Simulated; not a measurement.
Run report: GaNH5, molecular dynamics (part 1 of 3)

The run: molecular dynamics of GaNH5, multiplicity 2. Method and program: UKS B3LYP-D4/def2-TZVP.

It belongs to a series of runs on one base structure; here: dynamics from the highest image of the converged band.

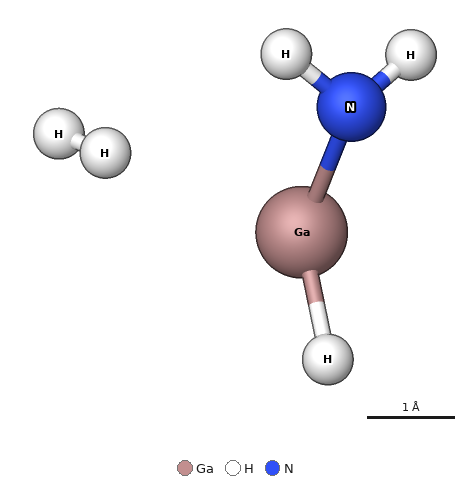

**Figure 1.** The input geometry (ball-and-stick view, seen at a tilt). Sticks mark near contacts.

Input:
```yaml
crystal:
  periodic: [false, false, false]
  atoms:
    - { symbol: Ga, position_ang: [-0.108851, 0.213882, -0.589028] }
    - { symbol: H, position_ang: [0.113289, -0.093359, 2.960131] }
    - { symbol: "N", position_ang: [1.546209, 2.5e-05, -1.505825] }
    - { symbol: H, position_ang: [2.0909, -0.798338, -1.190451] }
    - { symbol: H, position_ang: [2.16279, 0.80527, -1.435697] }
    - { symbol: H, position_ang: [-1.423826, 0.128045, -1.532247] }
    - { symbol: H, position_ang: [0.191988, -0.255526, 3.683118] }
magnetization:
  spin_polarized: true
  initial_magnetization: 1
basis:
  gaussian: { orbitals: def2-TZVP }
hamiltonian:
  xc: b3lyp
  dispersion: d4
md:
  timestep: 0.5
  n_steps: 200
  ensemble: nve
  temperature: 300.0
  initial_velocities: maxwell_boltzmann
  seed: 4069
```

Hardware: 4 threads of Arm Neoverse V1, 24 GiB of memory available, shared host.

Launched with:
```bash
dft run input.yaml --threads 4 --pin off --max-ram 5120MiB --backend cpu --events-out ev --progress --plain --runs-dir out
```

What the program printed:
```
Engine: dft, aarch64-unknown-linux-gnu
Functional definition: B3LYP
  parameter a0 = 0.2
  parameter ax = 0.72
  parameter ac = 0.81
  exchange = (1 - a0 - ax)*slater_x + ax*b88_x + a0*exact_x
  correlation = (1 - ac)*vwn_rpa_c + ac*lyp_c
778 factors; their error is unknown
mean field evaluation 1: about -53940.2259 eV, gradient 5.1e1 eV
mean field evaluation 2: about -53886.2143 eV, gradient 9.6e1 eV
mean field evaluation 4: about -53949.8769 eV, gradient 4.4e0 eV
mean field evaluation 8: about -53949.9504 eV, gradient 2.0e-1 eV
mean field evaluation 16: about -53950.0956 eV, gradient 1.2e-4 eV
mean field -53950.09556668 eV, -1982.6294433873 hartree, gradient 4.0e-5 eV, S^2 0.755150; 0 other end points of the search recorded, 0 dependent functions left out
the calculation of the forces begins
reference -53950.09583482 eV, -1982.6294532413 hartree; 22, 21 occupied and 87, 88 virtual orbitals, 778 factors
md step     0: t =     0.00 fs  T =   300.0 K  F+E_penalty+E_count = -53950.20697232 eV  E_kin = 0.193890 eV  conserved = -53950.01308232 eV  (30 SCF iters)
these checks for a lower state are left out or cut short: starts, cluster_reference, orbital_swaps, neighbouring_geometries, increment
778 factors; their error is unknown
mean field -53950.08579302 eV, -1982.6290842121 hartree, gradient 1.3e-5 eV, S^2 0.755100; 0 other end points of the search recorded, 0 dependent functions left out
the calculation of the forces begins
reference -53950.08606064 eV, -1982.6290940467 hartree; 22, 21 occupied and 87, 88 virtual orbitals, 778 factors
md step     1: t =     0.50 fs  T =   285.3 K  F+E_penalty+E_count = -53950.19719290 eV  E_kin = 0.184404 eV  conserved = -53950.01278860 eV  (34 SCF iters, 3 dispersion substeps)
[... from here on the SCF iterations and repeated set-up lines of each step are left out, up to the last step ...]
md step     2: t =     1.00 fs  T =   248.9 K  F+E_penalty+E_count = -53950.17281464 eV  E_kin = 0.160896 eV  conserved = -53950.01191873 eV  (34 SCF iters, 3 dispersion substeps)
md step     3: t =     1.50 fs  T =   210.7 K  F+E_penalty+E_count = -53950.14715904 eV  E_kin = 0.136162 eV  conserved = -53950.01099669 eV  (34 SCF iters, 3 dispersion substeps)
md step     4: t =     2.00 fs  T =   191.0 K  F+E_penalty+E_count = -53950.13414528 eV  E_kin = 0.123475 eV  conserved = -53950.01067057 eV  (35 SCF iters, 3 dispersion substeps)
md step     5: t =     2.50 fs  T =   197.6 K  F+E_penalty+E_count = -53950.13880935 eV  E_kin = 0.127682 eV  conserved = -53950.01112733 eV  (35 SCF iters, 3 dispersion substeps)
md step     6: t =     3.00 fs  T =   220.6 K  F+E_penalty+E_count = -53950.15451816 eV  E_kin = 0.142564 eV  conserved = -53950.01195413 eV  (34 SCF iters, 3 dispersion substeps)
md step     7: t =     3.50 fs  T =   241.8 K  F+E_penalty+E_count = -53950.16887999 eV  E_kin = 0.156306 eV  conserved = -53950.01257395 eV  (34 SCF iters, 3 dispersion substeps)
md step     8: t =     4.00 fs  T =   247.0 K  F+E_penalty+E_count = -53950.17230715 eV  E_kin = 0.159617 eV  conserved = -53950.01269000 eV  (34 SCF iters, 3 dispersion substeps)
md step     9: t =     4.50 fs  T =   232.6 K  F+E_penalty+E_count = -53950.16269966 eV  E_kin = 0.150334 eV  conserved = -53950.01236516 eV  (34 SCF iters, 3 dispersion substeps)
md step    10: t =     5.00 fs  T =   205.6 K  F+E_penalty+E_count = -53950.14474619 eV  E_kin = 0.132895 eV  conserved = -53950.01185117 eV  (34 SCF iters, 3 dispersion substeps)
md step    11: t =     5.50 fs  T =   177.6 K  F+E_penalty+E_count = -53950.12618604 eV  E_kin = 0.114782 eV  conserved = -53950.01140417 eV  (34 SCF iters, 3 dispersion substeps)
md step    12: t =     6.00 fs  T =   158.8 K  F+E_penalty+E_count = -53950.11384695 eV  E_kin = 0.102657 eV  conserved = -53950.01118953 eV  (35 SCF iters, 3 dispersion substeps)
md step    13: t =     6.50 fs  T =   154.4 K  F+E_penalty+E_count = -53950.11101429 eV  E_kin = 0.099761 eV  conserved = -53950.01125372 eV  (35 SCF iters, 3 dispersion substeps)
md step    14: t =     7.00 fs  T =   162.7 K  F+E_penalty+E_count = -53950.11665417 eV  E_kin = 0.105136 eV  conserved = -53950.01151867 eV  (34 SCF iters, 3 dispersion substeps)
md step    15: t =     7.50 fs  T =   177.7 K  F+E_penalty+E_count = -53950.12663048 eV  E_kin = 0.114826 eV  conserved = -53950.01180436 eV  (34 SCF iters, 3 dispersion substeps)
md step    16: t =     8.00 fs  T =   192.7 K  F+E_penalty+E_count = -53950.13649634 eV  E_kin = 0.124571 eV  conserved = -53950.01192508 eV  (34 SCF iters, 3 dispersion substeps)
md step    17: t =     8.50 fs  T =   204.9 K  F+E_penalty+E_count = -53950.14426323 eV  E_kin = 0.132405 eV  conserved = -53950.01185851 eV  (31 SCF iters, 3 dispersion substeps)
md step    18: t =     9.00 fs  T =   214.8 K  F+E_penalty+E_count = -53950.15066706 eV  E_kin = 0.138845 eV  conserved = -53950.01182219 eV  (35 SCF iters, 3 dispersion substeps)
md step    19: t =     9.50 fs  T =   222.9 K  F+E_penalty+E_count = -53950.15607473 eV  E_kin = 0.144037 eV  conserved = -53950.01203813 eV  (35 SCF iters, 3 dispersion substeps)
md step    20: t =    10.00 fs  T =   224.5 K  F+E_penalty+E_count = -53950.15750286 eV  E_kin = 0.145125 eV  conserved = -53950.01237827 eV  (34 SCF iters, 3 dispersion substeps)
md step    21: t =    10.50 fs  T =   213.6 K  F+E_penalty+E_count = -53950.15051534 eV  E_kin = 0.138076 eV  conserved = -53950.01243885 eV  (35 SCF iters, 3 dispersion substeps)
md step    22: t =    11.00 fs  T =   190.0 K  F+E_penalty+E_count = -53950.13482919 eV  E_kin = 0.122797 eV  conserved = -53950.01203242 eV  (35 SCF iters, 3 dispersion substeps)
md step    23: t =    11.50 fs  T =   163.1 K  F+E_penalty+E_count = -53950.11686182 eV  E_kin = 0.105425 eV  conserved = -53950.01143669 eV  (34 SCF iters, 3 dispersion substeps)
md step    24: t =    12.00 fs  T =   146.4 K  F+E_penalty+E_count = -53950.10571604 eV  E_kin = 0.094612 eV  conserved = -53950.01110355 eV  (34 SCF iters, 3 dispersion substeps)
md step    25: t =    12.50 fs  T =   147.5 K  F+E_penalty+E_count = -53950.10658465 eV  E_kin = 0.095357 eV  conserved = -53950.01122719 eV  (34 SCF iters, 3 dispersion substeps)
md step    26: t =    13.00 fs  T =   164.1 K  F+E_penalty+E_count = -53950.11772659 eV  E_kin = 0.106080 eV  conserved = -53950.01164698 eV  (35 SCF iters, 3 dispersion substeps)
md step    27: t =    13.50 fs  T =   186.5 K  F+E_penalty+E_count = -53950.13262966 eV  E_kin = 0.120543 eV  conserved = -53950.01208652 eV  (34 SCF iters, 3 dispersion substeps)
md step    28: t =    14.00 fs  T =   203.9 K  F+E_penalty+E_count = -53950.14412894 eV  E_kin = 0.131750 eV  conserved = -53950.01237887 eV  (34 SCF iters, 3 dispersion substeps)
md step    29: t =    14.50 fs  T =   208.4 K  F+E_penalty+E_count = -53950.14716970 eV  E_kin = 0.134697 eV  conserved = -53950.01247272 eV  (34 SCF iters, 3 dispersion substeps)
md step    30: t =    15.00 fs  T =   197.4 K  F+E_penalty+E_count = -53950.13991392 eV  E_kin = 0.127586 eV  conserved = -53950.01232764 eV  (34 SCF iters, 3 dispersion substeps)
md step    31: t =    15.50 fs  T =   174.3 K  F+E_penalty+E_count = -53950.12451997 eV  E_kin = 0.112625 eV  conserved = -53950.01189486 eV  (34 SCF iters, 3 dispersion substeps)
md step    32: t =    16.00 fs  T =   149.3 K  F+E_penalty+E_count = -53950.10772726 eV  E_kin = 0.096474 eV  conserved = -53950.01125359 eV  (34 SCF iters, 3 dispersion substeps)
md step    33: t =    16.50 fs  T =   137.1 K  F+E_penalty+E_count = -53950.09931412 eV  E_kin = 0.088578 eV  conserved = -53950.01073613 eV  (34 SCF iters, 3 dispersion substeps)
md step    34: t =    17.00 fs  T =   148.9 K  F+E_penalty+E_count = -53950.10695942 eV  E_kin = 0.096210 eV  conserved = -53950.01074951 eV  (34 SCF iters, 3 dispersion substeps)
md step    35: t =    17.50 fs  T =   184.1 K  F+E_penalty+E_count = -53950.13033613 eV  E_kin = 0.118974 eV  conserved = -53950.01136183 eV  (34 SCF iters, 3 dispersion substeps)
md step    36: t =    18.00 fs  T =   229.0 K  F+E_penalty+E_count = -53950.16020888 eV  E_kin = 0.148015 eV  conserved = -53950.01219349 eV  (31 SCF iters, 3 dispersion substeps)
md step    37: t =    18.50 fs  T =   264.9 K  F+E_penalty+E_count = -53950.18400810 eV  E_kin = 0.171236 eV  conserved = -53950.01277212 eV  (34 SCF iters, 3 dispersion substeps)
md step    38: t =    19.00 fs  T =   278.7 K  F+E_penalty+E_count = -53950.19297423 eV  E_kin = 0.180118 eV  conserved = -53950.01285672 eV  (34 SCF iters, 3 dispersion substeps)
md step    39: t =    19.50 fs  T =   268.6 K  F+E_penalty+E_count = -53950.18604440 eV  E_kin = 0.173587 eV  conserved = -53950.01245708 eV  (34 SCF iters, 3 dispersion substeps)
md step    40: t =    20.00 fs  T =   244.5 K  F+E_penalty+E_count = -53950.16976897 eV  E_kin = 0.158016 eV  conserved = -53950.01175262 eV  (34 SCF iters, 3 dispersion substeps)
md step    41: t =    20.50 fs  T =   223.2 K  F+E_penalty+E_count = -53950.15533731 eV  E_kin = 0.144274 eV  conserved = -53950.01106370 eV  (34 SCF iters, 3 dispersion substeps)
md step    42: t =    21.00 fs  T =   220.7 K  F+E_penalty+E_count = -53950.15344106 eV  E_kin = 0.142669 eV  conserved = -53950.01077240 eV  (34 SCF iters, 3 dispersion substeps)
md step    43: t =    21.50 fs  T =   243.5 K  F+E_penalty+E_count = -53950.16846345 eV  E_kin = 0.157367 eV  conserved = -53950.01109615 eV  (34 SCF iters, 3 dispersion substeps)
md step    44: t =    22.00 fs  T =   283.9 K  F+E_penalty+E_count = -53950.19533714 eV  E_kin = 0.183462 eV  conserved = -53950.01187528 eV  (34 SCF iters, 3 dispersion substeps)
md step    45: t =    22.50 fs  T =   324.0 K  F+E_penalty+E_count = -53950.22205199 eV  E_kin = 0.209423 eV  conserved = -53950.01262930 eV  (34 SCF iters, 3 dispersion substeps)
md step    46: t =    23.00 fs  T =   346.7 K  F+E_penalty+E_count = -53950.23692950 eV  E_kin = 0.224052 eV  conserved = -53950.01287726 eV  (34 SCF iters, 3 dispersion substeps)
md step    47: t =    23.50 fs  T =   345.7 K  F+E_penalty+E_count = -53950.23588038 eV  E_kin = 0.223397 eV  conserved = -53950.01248306 eV  (34 SCF iters, 3 dispersion substeps)
md step    48: t =    24.00 fs  T =   329.0 K  F+E_penalty+E_count = -53950.22444499 eV  E_kin = 0.212663 eV  conserved = -53950.01178163 eV  (34 SCF iters, 3 dispersion substeps)
md step    49: t =    24.50 fs  T =   311.8 K  F+E_penalty+E_count = -53950.21285696 eV  E_kin = 0.201543 eV  conserved = -53950.01131363 eV  (34 SCF iters, 3 dispersion substeps)
md step    50: t =    25.00 fs  T =   304.6 K  F+E_penalty+E_count = -53950.20816551 eV  E_kin = 0.196843 eV  conserved = -53950.01132268 eV  (34 SCF iters, 3 dispersion substeps)
md step    51: t =    25.50 fs  T =   307.9 K  F+E_penalty+E_count = -53950.21057552 eV  E_kin = 0.198993 eV  conserved = -53950.01158269 eV  (34 SCF iters, 3 dispersion substeps)
md step    52: t =    26.00 fs  T =   316.8 K  F+E_penalty+E_count = -53950.21647487 eV  E_kin = 0.204725 eV  conserved = -53950.01175034 eV  (34 SCF iters, 3 dispersion substeps)
md step    53: t =    26.50 fs  T =   327.5 K  F+E_penalty+E_count = -53950.22337732 eV  E_kin = 0.211656 eV  conserved = -53950.01172106 eV  (34 SCF iters, 3 dispersion substeps)
md step    54: t =    27.00 fs  T =   340.4 K  F+E_penalty+E_count = -53950.23163902 eV  E_kin = 0.220015 eV  conserved = -53950.01162426 eV  (34 SCF iters, 3 dispersion substeps)
md step    55: t =    27.50 fs  T =   357.5 K  F+E_penalty+E_count = -53950.24269861 eV  E_kin = 0.231069 eV  conserved = -53950.01162913 eV  (32 SCF iters, 3 dispersion substeps)
md step    56: t =    28.00 fs  T =   378.7 K  F+E_penalty+E_count = -53950.25656493 eV  E_kin = 0.244763 eV  conserved = -53950.01180223 eV  (35 SCF iters, 3 dispersion substeps)
md step    57: t =    28.50 fs  T =   400.3 K  F+E_penalty+E_count = -53950.27078496 eV  E_kin = 0.258710 eV  conserved = -53950.01207470 eV  (36 SCF iters, 3 dispersion substeps)
md step    58: t =    29.00 fs  T =   416.5 K  F+E_penalty+E_count = -53950.28146892 eV  E_kin = 0.269180 eV  conserved = -53950.01228918 eV  (36 SCF iters, 3 dispersion substeps)
md step    59: t =    29.50 fs  T =   422.9 K  F+E_penalty+E_count = -53950.28563408 eV  E_kin = 0.273340 eV  conserved = -53950.01229358 eV  (35 SCF iters, 3 dispersion substeps)
md step    60: t =    30.00 fs  T =   419.9 K  F+E_penalty+E_count = -53950.28343844 eV  E_kin = 0.271396 eV  conserved = -53950.01204291 eV  (36 SCF iters, 3 dispersion substeps)
md step    61: t =    30.50 fs  T =   413.4 K  F+E_penalty+E_count = -53950.27882694 eV  E_kin = 0.267186 eV  conserved = -53950.01164094 eV  (36 SCF iters, 3 dispersion substeps)
md step    62: t =    31.00 fs  T =   412.6 K  F+E_penalty+E_count = -53950.27795230 eV  E_kin = 0.266658 eV  conserved = -53950.01129399 eV  (36 SCF iters, 3 dispersion substeps)
md step    63: t =    31.50 fs  T =   425.1 K  F+E_penalty+E_count = -53950.28597787 eV  E_kin = 0.274746 eV  conserved = -53950.01123210 eV  (36 SCF iters, 3 dispersion substeps)
md step    64: t =    32.00 fs  T =   451.7 K  F+E_penalty+E_count = -53950.30354515 eV  E_kin = 0.291958 eV  conserved = -53950.01158742 eV  (36 SCF iters, 3 dispersion substeps)
md step    65: t =    32.50 fs  T =   483.8 K  F+E_penalty+E_count = -53950.32492708 eV  E_kin = 0.312709 eV  conserved = -53950.01221809 eV  (36 SCF iters, 3 dispersion substeps)
md step    66: t =    33.00 fs  T =   506.9 K  F+E_penalty+E_count = -53950.34033356 eV  E_kin = 0.327611 eV  conserved = -53950.01272244 eV  (36 SCF iters, 3 dispersion substeps)
md step    67: t =    33.50 fs  T =   509.3 K  F+E_penalty+E_count = -53950.34192446 eV  E_kin = 0.329159 eV  conserved = -53950.01276530 eV  (36 SCF iters, 3 dispersion substeps)
md step    68: t =    34.00 fs  T =   489.8 K  F+E_penalty+E_count = -53950.32887325 eV  E_kin = 0.316534 eV  conserved = -53950.01233956 eV  (36 SCF iters, 3 dispersion substeps)
md step    69: t =    34.50 fs  T =   457.9 K  F+E_penalty+E_count = -53950.30765637 eV  E_kin = 0.295960 eV  conserved = -53950.01169641 eV  (35 SCF iters, 3 dispersion substeps)
md step    70: t =    35.00 fs  T =   428.9 K  F+E_penalty+E_count = -53950.28832547 eV  E_kin = 0.277193 eV  conserved = -53950.01113202 eV  (35 SCF iters, 3 dispersion substeps)
md step    71: t =    35.50 fs  T =   416.2 K  F+E_penalty+E_count = -53950.27984887 eV  E_kin = 0.268995 eV  conserved = -53950.01085420 eV  (36 SCF iters, 3 dispersion substeps)
md step    72: t =    36.00 fs  T =   426.7 K  F+E_penalty+E_count = -53950.28671143 eV  E_kin = 0.275757 eV  conserved = -53950.01095409 eV  (36 SCF iters, 3 dispersion substeps)
md step    73: t =    36.50 fs  T =   458.0 K  F+E_penalty+E_count = -53950.30740076 eV  E_kin = 0.295989 eV  conserved = -53950.01141167 eV  (32 SCF iters, 3 dispersion substeps)
md step    74: t =    37.00 fs  T =   499.3 K  F+E_penalty+E_count = -53950.33476079 eV  E_kin = 0.322677 eV  conserved = -53950.01208364 eV  (35 SCF iters, 3 dispersion substeps)
md step    75: t =    37.50 fs  T =   534.9 K  F+E_penalty+E_count = -53950.35837242 eV  E_kin = 0.345682 eV  conserved = -53950.01269026 eV  (36 SCF iters, 3 dispersion substeps)
md step    76: t =    38.00 fs  T =   551.1 K  F+E_penalty+E_count = -53950.36903319 eV  E_kin = 0.356153 eV  conserved = -53950.01288018 eV  (35 SCF iters, 3 dispersion substeps)
md step    77: t =    38.50 fs  T =   544.1 K  F+E_penalty+E_count = -53950.36410422 eV  E_kin = 0.351659 eV  conserved = -53950.01244553 eV  (35 SCF iters, 3 dispersion substeps)
md step    78: t =    39.00 fs  T =   524.2 K  F+E_penalty+E_count = -53950.35036686 eV  E_kin = 0.338774 eV  conserved = -53950.01159237 eV  (35 SCF iters, 3 dispersion substeps)
md step    79: t =    39.50 fs  T =   510.2 K  F+E_penalty+E_count = -53950.34064387 eV  E_kin = 0.329721 eV  conserved = -53950.01092265 eV  (36 SCF iters, 3 dispersion substeps)
md step    80: t =    40.00 fs  T =   516.7 K  F+E_penalty+E_count = -53950.34487118 eV  E_kin = 0.333927 eV  conserved = -53950.01094427 eV  (35 SCF iters, 3 dispersion substeps)
md step    81: t =    40.50 fs  T =   543.3 K  F+E_penalty+E_count = -53950.36273621 eV  E_kin = 0.351143 eV  conserved = -53950.01159278 eV  (35 SCF iters, 3 dispersion substeps)
md step    82: t =    41.00 fs  T =   575.9 K  F+E_penalty+E_count = -53950.38456859 eV  E_kin = 0.372221 eV  conserved = -53950.01234745 eV  (35 SCF iters, 3 dispersion substeps)
md step    83: t =    41.50 fs  T =   597.6 K  F+E_penalty+E_count = -53950.39893094 eV  E_kin = 0.386197 eV  conserved = -53950.01273356 eV  (36 SCF iters, 3 dispersion substeps)
md step    84: t =    42.00 fs  T =   599.0 K  F+E_penalty+E_count = -53950.39978767 eV  E_kin = 0.387159 eV  conserved = -53950.01262879 eV  (36 SCF iters, 3 dispersion substeps)
md step    85: t =    42.50 fs  T =   582.3 K  F+E_penalty+E_count = -53950.38857830 eV  E_kin = 0.376369 eV  conserved = -53950.01220898 eV  (35 SCF iters, 3 dispersion substeps)
md step    86: t =    43.00 fs  T =   557.0 K  F+E_penalty+E_count = -53950.37170630 eV  E_kin = 0.359963 eV  conserved = -53950.01174338 eV  (35 SCF iters, 3 dispersion substeps)
md step    87: t =    43.50 fs  T =   533.8 K  F+E_penalty+E_count = -53950.35643198 eV  E_kin = 0.344992 eV  conserved = -53950.01143986 eV  (36 SCF iters, 3 dispersion substeps)
```

Run time: the B3LYP-D4/def2-TZVP dynamics run behind this (7 atoms in its input) took 4.4 min (wall time) on 4 threads of Arm Neoverse V1. The machine was shared, and the program was a development build.
